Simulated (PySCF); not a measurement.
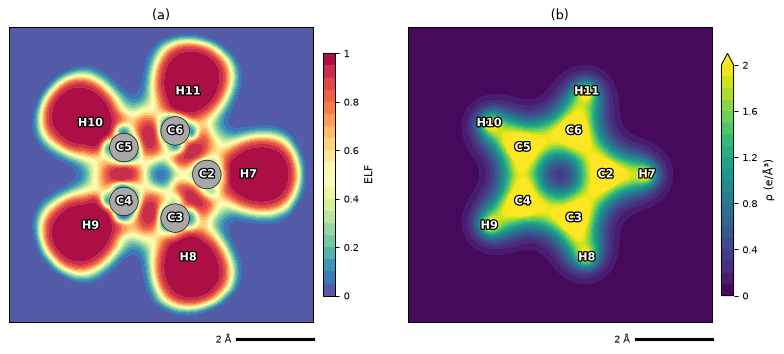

*C5H5La (charge +2). (a) ELF; (b) electron density on the plane of atoms C2, C3 and C4. Grey discs cover the atomic cores in the ELF map.*

Core potentials replace the inner electrons of La.

Computed with PySCF, RKS PBE0, La lcecp-1-SVP with ECP46, C def2-SVP, H def2-SVP; non-relativistic Hamiltonian with scalar-relativistic core potentials where named; density fitting.

| atom | x (Å) | y (Å) | z (Å) |
| --- | --- | --- | --- |
| La | 0.0000 | 0.0000 | -0.7463 |
| C | 1.2097 | 0.0000 | 1.6205 |
| C | 0.3738 | 1.1504 | 1.6205 |
| C | -0.9786 | 0.7110 | 1.6205 |
| C | -0.9786 | -0.7110 | 1.6205 |
| C | 0.3738 | -1.1504 | 1.6205 |
| H | 2.3030 | 0.0000 | 1.6809 |
| H | 0.7117 | 2.1903 | 1.6809 |
| H | -1.8632 | 1.3537 | 1.6809 |
| H | -1.8632 | -1.3537 | 1.6809 |
| H | 0.7117 | -2.1903 | 1.6809 |

> What does the map show?

The section cuts through C and H sites.
C–C (1.42 Å): the density is about 2 e/Å³ at the midpoint; the ELF peaks at about 0.95 between the atoms: a covalent bond.
C–H (1.10 Å): ρ at the midpoint is about 2 e/Å³; the ELF climbs to about 1 towards the hydrogen, as it does in any bond to H; a covalent bond by its length.

Cost: the PySCF run behind this (11 atoms in its input) needed 31 s (wall time) on 2 threads of Arm Neoverse V1. The host was shared, so the time is rough.
